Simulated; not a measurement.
## (AlN)1(ZnO)3 [0001] superlattice, started as wurtzite: phonon inputs changed

Wanted: the effect of changed and faulty phonon settings on (AlN)1(ZnO)3 [0001] superlattice, started as wurtzite.

Main program and level: unnamed code; DFT PBE, scalar-relativistic, plane waves, PAW.

The structure was built from a prototype and need not be the compound's stable phase.

## 1. The structure

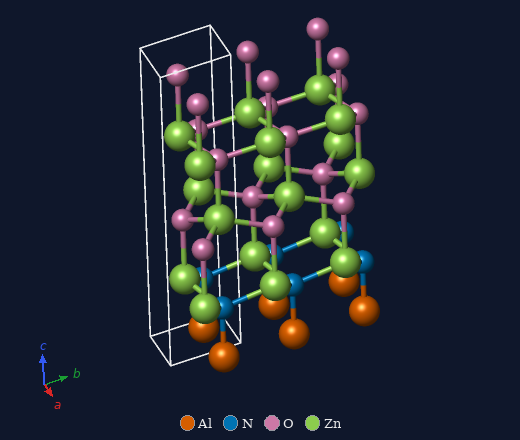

The cell as given, slightly off an axis (aluminium orange, nitrogen blue, oxygen pink, zinc green). 2×3×1 cells are drawn.

Coordinates:

```
Al N O Zn
1.0
     3.26844    0.00000    0.00000
    -1.63422    2.83055    0.00000
     0.00000    0.00000   10.48405
Al N O Zn
1 1 3 3
Direct
  0.33333 0.66667 0.01196
  0.33333 0.66667 0.18169
  0.66667 0.33333 0.44509
  0.33333 0.66667 0.69595
  0.66667 0.33333 0.94843
  0.66667 0.33333 0.24048
  0.33333 0.66667 0.48909
  0.66667 0.33333 0.73731
```

## 2. Zone-centre response

The cell comes from relaxations at this level that are not shown. The zone centre is the only wavevector solved here; it holds the modes that light can see, as far as symmetry allows. No field response is asked, since the mesh shows no gap.

The input, input.yaml:

```yaml
crystal:
  lattice:
    - [3.2684399826, 0.0, 0.0]
    - [-1.6342199913, 2.8305520557, 0.0]
    - [0.0, 0.0, 10.4840519168]
  atoms:
    - { symbol: Al, position: [0.3333333333, 0.6666666667, 0.0119559431] }
    - { symbol: "N", position: [0.3333333333, 0.6666666667, 0.1816904464] }
    - { symbol: O, position: [0.6666666667, 0.3333333333, 0.4450927966] }
    - { symbol: O, position: [0.3333333333, 0.6666666667, 0.6959494131] }
    - { symbol: O, position: [0.6666666667, 0.3333333333, 0.9484309419] }
    - { symbol: Zn, position: [0.6666666667, 0.3333333333, 0.2404806227] }
    - { symbol: Zn, position: [0.3333333333, 0.6666666667, 0.4890935025] }
    - { symbol: Zn, position: [0.6666666667, 0.3333333333, 0.7373063337] }
kpoints:
  mp_grid: { grid: [12, 12, 4] }
hamiltonian:
  xc: pbe
scf:
  occupations: { method: methfessel_paxton, width: 0.2 }
output:
  eigenvalues: true
phonons:
  method: dfpt
```

Started as:

```
$ dft run input.yaml --threads 8 --pin off --max-ram 14336MiB --backend cpu --events-out ev --progress --plain --runs-dir out
```

Numbers of over 12 decimals in the logs are rounded to 6 here.

The log of the run:

```text
Engine: dft, x86_64-unknown-linux-gnu
Pseudopotentials: kind: paw
Pseudopotential: Al, paw, valence charge 3, recommended cutoff 420 eV (normal), Al.paw
Pseudopotential: N, paw, valence charge 5, recommended cutoff 420 eV (normal), N.paw
Pseudopotential: O, paw, valence charge 6, recommended cutoff 420 eV (normal), O.paw
Pseudopotential: Zn, paw, valence charge 12, recommended cutoff 420 eV (normal), Zn.paw
Functional definition: PBE
  parameter kappa = 0.804
  parameter beta = 0.066725
  exchange = pbe_x(kappa = kappa, mu = beta*pi^2/3)
  correlation = pbe_c(beta = beta)
Crystal: 8 atoms, lattice volume = 96.993 Å³
Basis set: ecut = 420 eV, 1931 PW (Γ), exchange–correlation on 48×48×144 points (8 copies of the dense FFT grid, shifted against one another)
Bands: 39, of which v1, the nominal top of the filled ones, is band 31 counted from 1 (30 counted from 0)
Symmetry: 6 space group operations
k-points: 164 of 576 (irreducible under 2 space group operations, time reversal used)
Non-local potential: Al, projectors of the file, l = 0: 2, l = 1: 2, l = 2: 1
Non-local potential: N, projectors of the file, l = 0: 2, l = 1: 2, l = 2: 1
Non-local potential: O, projectors of the file, l = 0: 2, l = 1: 2, l = 2: 1
Non-local potential: Zn, projectors of the file, l = 0: 2, l = 1: 2, l = 2: 3, l = 3: 1
PAW form: soft (Blöchl's): semilocal exchange-correlation on the pseudo side does not see the compensation charge
PAW one-centre angular grid: Al, 110 points (default); XC on 64 Gauss nodes
PAW one-centre angular grid: N, 110 points (default); XC on 64 Gauss nodes
PAW one-centre angular grid: O, 110 points (default); XC on 64 Gauss nodes
PAW one-centre angular grid: Zn, 590 points (default); XC on 64 Gauss nodes
Initial density: superposition of atomic densities (neutral atoms: chi_scale 0, normalization atom), corrected by the library's trained network
Initial wavefunctions: pseudopotential atomic-orbital guess
Functional: x = pbe(κ = 0.804, μ = 0.219515), c = pbe(β = 0.066725)
SCF iter   1: F=—  HF=-12583.602097 eV  |F-HF|=—  |Δ(HF+E_count)|=         —  Δρ=6.11e-3  dr2=1.87e-1  ethr=1.77e-3  ⟨swp⟩=5.9  Hψ=26517  notcnv=0
preconditioner: auto → LDOS  [metal: Δε(μ)=0.058 eV  Ē_g=12.264 eV  σ=0.200 eV  W_gap=0.24  n_scr=38 (ndim 8)  ℏωp=29.7 eV  f_vac=0.018  D(μ)=0.63/eV (n_scr^D=2)  β→1.0]
SCF iter   2: F=—  HF=-12583.599084 eV  |F-HF|=—  |Δ(HF+E_count)|=   3.01e-3  S|Δr|=    0.00e0  Δρ=8.03e-3  dr2=1.96e-1  ethr=3.02e-4  ⟨swp⟩=2.5  Hψ=11988  notcnv=0  defer=257
SCF iter   3: F=—  HF=-12583.570831 eV  |F-HF|=—  |Δ(HF+E_count)|=   2.83e-2  S|Δr|=    0.00e0  Δρ=9.08e-4  dr2=1.31e-3  ethr=3.02e-4  ⟨swp⟩=1.9  Hψ=6820  notcnv=0  defer=220
SCF iter   4: F=—  HF=-12583.570901 eV  |F-HF|=—  |Δ(HF+E_count)|=   7.01e-5  S|Δr|=    0.00e0  Δρ=5.99e-4  dr2=4.48e-4  ethr=2.12e-6  ⟨swp⟩=2.0  Hψ=11846  notcnv=0  defer=7
SCF iter   5: F=—  HF=-12583.570798 eV  |F-HF|=—  |Δ(HF+E_count)|=   1.03e-4  S|Δr|=    0.00e0  Δρ=2.18e-4  dr2=6.50e-5  ethr=7.23e-7  ⟨swp⟩=2.0  Hψ=10628  notcnv=0  defer=7
SCF iter   6: F=—  HF=-12583.570788 eV  |F-HF|=—  |Δ(HF+E_count)|=   9.62e-6  S|Δr|=    0.00e0  Δρ=8.13e-5  dr2=4.95e-6  ethr=1.05e-7  ⟨swp⟩=2.0  Hψ=10668  notcnv=0  defer=7
SCF iter   7: F=—  HF=-12583.570790 eV  |F-HF|=—  |Δ(HF+E_count)|=   1.20e-6  S|Δr|=    0.00e0  Δρ=3.20e-5  dr2=1.01e-6  ethr=7.98e-9  ⟨swp⟩=2.0  Hψ=10071  notcnv=0  defer=7
SCF iter   8: F=—  HF=-12583.570790 eV  |F-HF|=—  |Δ(HF+E_count)|=   4.08e-8  S|Δr|=    0.00e0  Δρ=1.76e-5  dr2=2.48e-7  ethr=1.63e-9  ⟨swp⟩=2.0  Hψ=10402  notcnv=0  defer=7
SCF iter   9: F=—  HF=-12583.570790 eV  |F-HF|=—  |Δ(HF+E_count)|=   2.22e-8  S|Δr|=    0.00e0  Δρ=7.20e-6  dr2=7.29e-8  ethr=4.00e-10  ⟨swp⟩=2.0  Hψ=10378  notcnv=0  defer=7
SCF iter  10: F=—  HF=-12583.570790 eV  |F-HF|=—  |Δ(HF+E_count)|=   1.05e-8  S|Δr|=    0.00e0  Δρ=2.37e-6  dr2=3.89e-9  ethr=1.18e-10  ⟨swp⟩=3.0  Hψ=10513  notcnv=0  defer=7
SCF iter  11: F=—  HF=-12583.570790 eV  |F-HF|=—  |Δ(HF+E_count)|=  6.73e-10  S|Δr|=    0.00e0  Δρ=5.61e-7  dr2=2.06e-10  ethr=6.27e-12  ⟨swp⟩=2.0  Hψ=10295  notcnv=0  defer=7
SCF iter  12: F=—  HF=-12583.570790 eV  |F-HF|=—  |Δ(HF+E_count)|=  1.60e-10  S|Δr|=    0.00e0  Δρ=3.47e-7  dr2=8.72e-11  ethr=1.00e-12  ⟨swp⟩=2.0  Hψ=9752  notcnv=0  defer=7
SCF iter  13: F=-12583.570790 eV  HF=-12583.570790 eV  |F-HF|=1.82e-12  |Δ(HF+E_count)|=  2.18e-11  S|Δr|=    0.00e0  Δρ=8.71e-8  dr2=4.60e-12  ethr=1.00e-12  ⟨swp⟩=10.5  Hψ=38070  notcnv=0
SCF 1 converged in 13 iterations: F = -12583.570790 eV  dr2 = 4.60e-12
  greatest PAW one-centre occupation: 0.987 electrons in one spin orbital (limit 2), on the Zn atom at site 6 (counted from 0), in its partial waves of l = 2
DFPT response loops at Γ: preconditioner auto → Kerker (q_TF=auto, 2.532 Å⁻¹) (partly filled bands, converged f_vac=0.019); β = 1.00, the filter's whole step (`scf.mixing.beta` (0.50) is not read by the response loops under this deck's `scf.mixing.preconditioner`; to damp them name `kerker` or `kerker_dos`, under which they read `scf.mixing.beta`, and type it under 1.00, their step now; both keys bind the ground state too); Broyden in place of MSR1
SCF converged after 13 iterations
Stability not checked: this state was not tested for a lower state beside it, because cold or Methfessel-Paxton smearing, or corrected tetrahedra, fill the levels in a way that the test cannot read (fill_not_monotonic; see scf.lower_state_search)
Free energy (F): -12583.570790 eV
Harris-Foulkes:  -12583.570790 eV  (|F-HF|=1.82e-12)
Internal energy: -12583.569341 eV  (E = F + TS)
E sigma→0 (E₀):  -12583.570427 eV
Entropy (-TS):   -0.001449 eV (-0.181 meV/atom)
Fermi energy:    8.657051 eV
Step filling:    the computed levels leave a gap of 0.0000 eV = 0.0 smearing widths at the electron count; against every level under it full and every level over it empty, smearing changes F+E_penalty+E_count by -1.374 meV and its σ→0 estimate by -1.012 meV
--- Per-component energies (eV) ---
  E_band       = 87.447699
  E_kinetic    = 1071.015349
  E_local      = -7342.267698  (includes V_loc(G=0)·N_el)
  E_nonlocal   = 2053.586790
  E_hartree    = 3090.579737
  E_xc         = -730.684212
  E_vxc        = -541.255136  (∫ρ·V_xc dr)
  E_paw        = -6561.003568  (= ΣΔE_a)
  E_vpaw       = -1334.797404  (= ΣTr[D̂ρ^β])
  E_aug_tail   = 0.006319  (compensation charges beyond the density's cutoff)
  E_ewald      = -4164.802057
  E_smearing   = -0.001449  (= −TS)
  E_closure    = 0.000000  (closes the sum)
  Σ components = -12583.570790   (vs F -12583.570790, Δ=0.00e0)
--- Band table (eV; the first three rows and the last of 164) ---
  k-point 0: bands = [... 27 lower, 6.8128, 6.8128, 7.4819, 8.7841, 8.7841, 9.7315, 10.5932, 12.4705, ... 4 higher]
  k-point 1: bands = [... 27 lower, 6.8131, 6.8131, 7.8715, 8.7840, 8.7840, 9.3781, 10.7938, 12.4598, ... 4 higher]
  k-point 2: bands = [... 27 lower, 6.8137, 6.8137, 8.3311, 8.7842, 8.7842, 8.9368, 10.9379, 12.4481, ... 4 higher]
  k-point 163: bands = [... 27 lower, 4.9583, 5.9282, 6.0791, 6.5542, 11.6969, 12.3390, 13.1110, 13.7418, ... 4 higher]
--- Phonons (Γ-DFPT): 16 representative perturbations + reference, on 164 of 576 k-points (Σ response iterations 64) ---
  k mesh reduced under 2 symmetry operations, with k and −k counted as one. Each operation leaves every solved perturbation unchanged. A smaller set is not used because it would not reduce the number of displacements times k-points to solve
  ASR residual: 2.114e-3 → 0.000e0 eV/Å²; symmetrization residual: 1.226e-4 eV/Å²
  ASR residual per site (eV/Å²): 2.11e-3 6.02e-4 4.86e-5 9.83e-5 2.03e-5 4.37e-5 6.79e-5 4.74e-5
  Γ frequencies (cm⁻¹): 0.00 0.00 0.00 71.70 71.70 80.40 80.40 121.23 121.23 144.55 159.99 218.26 299.00 318.63 318.63 391.32 445.85 445.85 458.96 458.96 472.98 472.98 477.81 806.94
  non-analytic LO–TO correction: not included (Born effective charges unavailable; polar crystals: no LO–TO splitting at Γ)
```

Wall time 2.7 min (8 threads of Intel Xeon Platinum 8175M at 2.50GHz (Skylake/Cascade Lake), shared host); peak memory 2.4 GiB; 19 min of CPU time.

The column dr2 measures how far the density is from self-consistency, as an energy; F and HF (Harris–Foulkes) agree once it is small.

This step gave:

```yaml
volume_per_atom: 12.12 Å³
gap_on_the_k_mesh: 0 eV
sum_rule_residual_before_enforcement: 0.002114 eV/Å²
point_group: 3m
highest_optical_mode_at_the_zone_centre_no_lo_to_term: 806.9 cm⁻¹
lowest_optical_zone_centre_mode: 71.7 cm⁻¹
```

Patterns of degenerate modes are one choice out of their space. Modes at Γ, with each element's share of the kinetic energy:

| mode | frequency (cm⁻¹) | symmetry | Al % | N % | O % | Zn % |
| --- | --- | --- | --- | --- | --- | --- |
| 1 | 0.0 | acoustic | 9 | 5 | 17 | 69 |
| 2 | 0.0 | acoustic | 9 | 5 | 17 | 69 |
| 3 | 0.0 | acoustic | 9 | 5 | 17 | 69 |
| 4 | 71.7 | E | 4 | 7 | 10 | 79 |
| 5 | 71.7 | E | 4 | 7 | 10 | 79 |
| 6 | 80.4 | E | 8 | 0 | 19 | 73 |
| 7 | 80.4 | E | 8 | 0 | 19 | 73 |
| 8 | 121.2 | E | 47 | 3 | 22 | 29 |
| 9 | 121.2 | E | 47 | 3 | 22 | 29 |
| 10 | 144.6 | A1 | 9 | 6 | 7 | 78 |
| 11 | 160.0 | A1 | 4 | 1 | 7 | 89 |
| 12 | 218.3 | A1 | 5 | 3 | 56 | 36 |
| 13 | 299.0 | A1 | 24 | 6 | 50 | 20 |
| 14 | 318.6 | E | 32 | 0 | 68 | 0 |
| 15 | 318.6 | E | 32 | 0 | 68 | 0 |
| 16 | 391.3 | A1 | 0 | 0 | 94 | 6 |
| 17 | 445.9 | E | 0 | 78 | 6 | 16 |
| 18 | 445.9 | E | 0 | 78 | 6 | 16 |
| 19 | 459.0 | E | 0 | 7 | 76 | 18 |
| 20 | 459.0 | E | 0 | 7 | 76 | 18 |
| 21 | 473.0 | E | 0 | 0 | 83 | 17 |
| 22 | 473.0 | E | 0 | 0 | 83 | 17 |
| 23 | 477.8 | A1 | 19 | 10 | 70 | 1 |
| 24 | 806.9 | A1 | 30 | 69 | 0 | 0 |

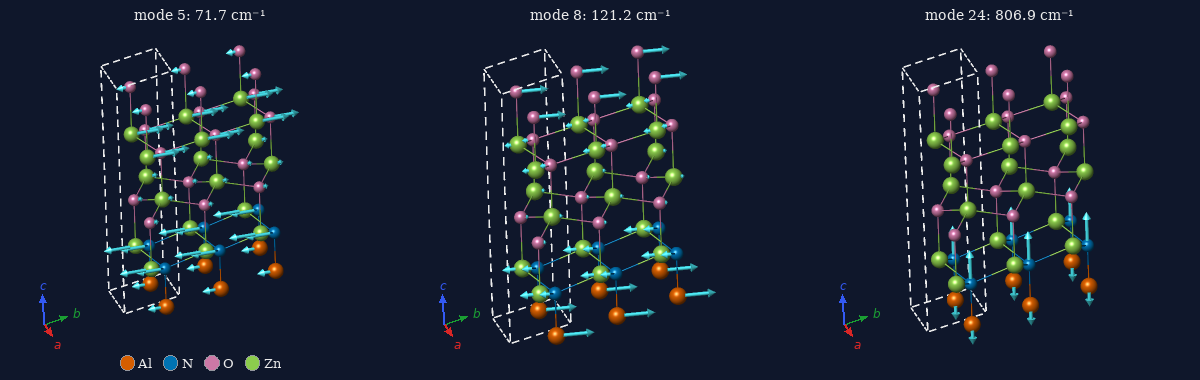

Displacement patterns of modes 5, 8 and 24 at Γ; arrows are exaggerated. 2×3×1 cells are drawn.

Before it was imposed, the acoustic sum rule was missed by 0.0021 eV/Å². Small misses are needed for a sound result but don't prove that mesh and cutoff are converged. The lowest optical mode is real, 71.7 cm⁻¹.

## 3. Test: Fermi-Dirac smearing 1 eV

The change under test: Fermi-Dirac smearing 1 eV. Smearing changes how the states near the Fermi level or the gap screen a displacement. Against the base run the input also has a 2×2×1 q mesh and a cap on SCF iterations.

Edit input.yaml of step 2 so:

```diff
@@ -19,3 +19,4 @@
 scf:
-  occupations: { method: methfessel_paxton, width: 0.2 }
+  occupations: { method: fermi_dirac, width: 1.0 }
+  max_iter: 50
 output:
@@ -24 +25,9 @@
   method: dfpt
+  qmesh: [2, 2, 1]
+  temperatures: { t_max: 1000, t_step: 50 }
+  qpath:
+    path:
+      - [[0.0, 0.0, 0.0], [0.5, 0.0, 0.0], [0.33333333, 0.33333333, 0.0], [0.0, 0.0, 0.0], [0.0, 0.0, 0.5], [0.5, 0.0, 0.5], [0.33333333, 0.33333333, 0.5], [0.0, 0.0, 0.5]]
+      - [[0.5, 0.0, 0.5], [0.5, 0.0, 0.0]]
+      - [[0.33333333, 0.33333333, 0.5], [0.33333333, 0.33333333, 0.0]]
+    npoints: 10
```

The log of the run:

```text
band count auto-derived: 54 (N_el = 62.0; filled up to band 31; 39 by the electrons, moments and atoms)
Engine: dft, x86_64-unknown-linux-gnu
Pseudopotentials: kind: paw
Pseudopotential: Al, paw, valence charge 3, recommended cutoff 420 eV (normal), Al.paw
Pseudopotential: N, paw, valence charge 5, recommended cutoff 420 eV (normal), N.paw
Pseudopotential: O, paw, valence charge 6, recommended cutoff 420 eV (normal), O.paw
Pseudopotential: Zn, paw, valence charge 12, recommended cutoff 420 eV (normal), Zn.paw
Functional definition: PBE
  parameter kappa = 0.804
  parameter beta = 0.066725
  exchange = pbe_x(kappa = kappa, mu = beta*pi^2/3)
  correlation = pbe_c(beta = beta)
Crystal: 8 atoms, lattice volume = 96.993 Å³
Basis set: ecut = 420 eV, 1931 PW (Γ), exchange–correlation on 48×48×144 points (8 copies of the dense FFT grid, shifted against one another)
Bands: 54, of which v1, the nominal top of the filled ones, is band 31 counted from 1 (30 counted from 0)
Symmetry: 6 space group operations
k-points: 69 of 576 (time reversal used)
Non-local potential: Al, projectors of the file, l = 0: 2, l = 1: 2, l = 2: 1
Non-local potential: N, projectors of the file, l = 0: 2, l = 1: 2, l = 2: 1
Non-local potential: O, projectors of the file, l = 0: 2, l = 1: 2, l = 2: 1
Non-local potential: Zn, projectors of the file, l = 0: 2, l = 1: 2, l = 2: 3, l = 3: 1
PAW form: soft (Blöchl's): semilocal exchange-correlation on the pseudo side does not see the compensation charge
PAW one-centre angular grid: Al, 110 points (default); XC on 64 Gauss nodes
PAW one-centre angular grid: N, 110 points (default); XC on 64 Gauss nodes
PAW one-centre angular grid: O, 110 points (default); XC on 64 Gauss nodes
PAW one-centre angular grid: Zn, 590 points (default); XC on 64 Gauss nodes
Initial density: superposition of atomic densities (neutral atoms: chi_scale 0, normalization atom), corrected by the library's trained network
Initial wavefunctions: pseudopotential atomic-orbital guess
Functional: x = pbe(κ = 0.804, μ = 0.219515), c = pbe(β = 0.066725)
SCF iter   1: F=—  HF=-12585.250748 eV  |F-HF|=—  |Δ(HF+E_count)|=         —  Δρ=1.41e-2  dr2=5.82e-1  ethr=1.77e-3  ⟨swp⟩=8.8  Hψ=19018  notcnv=0
preconditioner: auto → LDOS  [metal: Δε(μ)=0.002 eV  Ē_g=17.143 eV  σ=1.000 eV  W_gap=0.00  n_scr=38 (ndim 8)  ℏωp=29.7 eV  f_vac=0.018  D(μ)=1.21/eV (n_scr^D=4)  β→1.0]
SCF iter   2: F=—  HF=-12585.193554 eV  |F-HF|=—  |Δ(HF+E_count)|=   5.72e-2  Δρ=9.94e-3  dr2=5.58e-2  ethr=9.38e-4  ⟨swp⟩=2.0  Hψ=6131  notcnv=0
SCF iter   3: F=—  HF=-12585.190568 eV  |F-HF|=—  |Δ(HF+E_count)|=   2.99e-3  Δρ=8.77e-3  dr2=4.14e-2  ethr=9.00e-5  ⟨swp⟩=2.0  Hψ=5856  notcnv=0
SCF iter   4: F=—  HF=-12585.171956 eV  |F-HF|=—  |Δ(HF+E_count)|=   1.86e-2  Δρ=2.99e-3  dr2=5.19e-3  ethr=6.67e-5  ⟨swp⟩=2.1  Hψ=5303  notcnv=0
SCF iter   5: F=—  HF=-12585.169625 eV  |F-HF|=—  |Δ(HF+E_count)|=   2.33e-3  Δρ=5.45e-4  dr2=2.00e-4  ethr=8.37e-6  ⟨swp⟩=2.1  Hψ=5076  notcnv=0
SCF iter   6: F=—  HF=-12585.169572 eV  |F-HF|=—  |Δ(HF+E_count)|=   5.31e-5  Δρ=1.53e-4  dr2=1.62e-5  ethr=3.22e-7  ⟨swp⟩=2.0  Hψ=5457  notcnv=0
SCF iter   7: F=—  HF=-12585.169572 eV  |F-HF|=—  |Δ(HF+E_count)|=   3.81e-7  Δρ=2.84e-5  dr2=5.68e-7  ethr=2.61e-8  ⟨swp⟩=2.0  Hψ=5479  notcnv=0
SCF iter   8: F=—  HF=-12585.169575 eV  |F-HF|=—  |Δ(HF+E_count)|=   2.98e-6  Δρ=8.28e-6  dr2=3.80e-8  ethr=9.17e-10  ⟨swp⟩=2.0  Hψ=6607  notcnv=0
SCF iter   9: F=—  HF=-12585.169575 eV  |F-HF|=—  |Δ(HF+E_count)|=   7.30e-8  Δρ=3.59e-6  dr2=7.86e-9  ethr=6.13e-11  ⟨swp⟩=2.0  Hψ=6697  notcnv=0
SCF iter  10: F=—  HF=-12585.169575 eV  |F-HF|=—  |Δ(HF+E_count)|=   1.66e-9  Δρ=1.25e-6  dr2=1.01e-9  ethr=1.27e-11  ⟨swp⟩=2.0  Hψ=5691  notcnv=0
SCF iter  11: F=—  HF=-12585.169575 eV  |F-HF|=—  |Δ(HF+E_count)|=  5.28e-10  Δρ=3.50e-7  dr2=1.06e-10  ethr=1.63e-12  ⟨swp⟩=2.1  Hψ=5650  notcnv=0
SCF iter  12: F=—  HF=-12585.169575 eV  |F-HF|=—  |Δ(HF+E_count)|=  7.09e-11  Δρ=1.02e-7  dr2=1.05e-11  ethr=1.00e-12  ⟨swp⟩=1.1  Hψ=3736  notcnv=0
SCF iter  13: F=-12585.169575 eV  HF=-12585.169575 eV  |F-HF|=1.82e-12  |Δ(HF+E_count)|=  5.46e-12  Δρ=2.93e-8  dr2=5.04e-13  ethr=1.00e-12  ⟨swp⟩=5.2  Hψ=12655  notcnv=0
SCF 1 converged in 13 iterations: F = -12585.169575 eV  dr2 = 5.04e-13
[...]
phonons: the bands overlap, so this run is a metal and interpolates without the dipole-dipole term. If the crystal is really an insulator or semiconductor, its LO-TO splitting is missing
NSCF: frozen V_eff on 69 k-points
NSCF: frozen V_eff on 164 k-points
DFPT response loops at q = (0, 0, 0) (fractional): preconditioner auto → Kerker (q_TF=auto, 2.532 Å⁻¹) (partly filled bands, converged f_vac=0.009); β = 1.00, the filter's whole step (`scf.mixing.beta` (0.50) is not read by the response loops under this deck's `scf.mixing.preconditioner`; to damp them name `kerker` or `kerker_dos`, under which they read `scf.mixing.beta`, and type it under 1.00, their step now; both keys bind the ground state too); Broyden in place of MSR1
NSCF: frozen V_eff on 328 k-points
DFPT response loops at q = (0, -0.5, 0) (fractional): mixed as the last ones told, above
```

Run time: 4 min. Hardware: 8 threads; peak memory 2.5 GiB.

The run was cut off at the time limit after its SCF cycle had converged; no result of it is taken.

The program's message: “Warning: RAYON”

The fault put into the input: a smearing of electronvolts.

(Part 1 of 2 ends here.)

[Logs are printed without paths, hosts, clocks, repeated set-up lines and the standing remarks that a program may print on its own settings, such as how far it seeks lower states.]

[Hosts, paths, dates, database ids (printed as entryN), source tags and the programs' standing remarks are cut or masked in the printed files.]
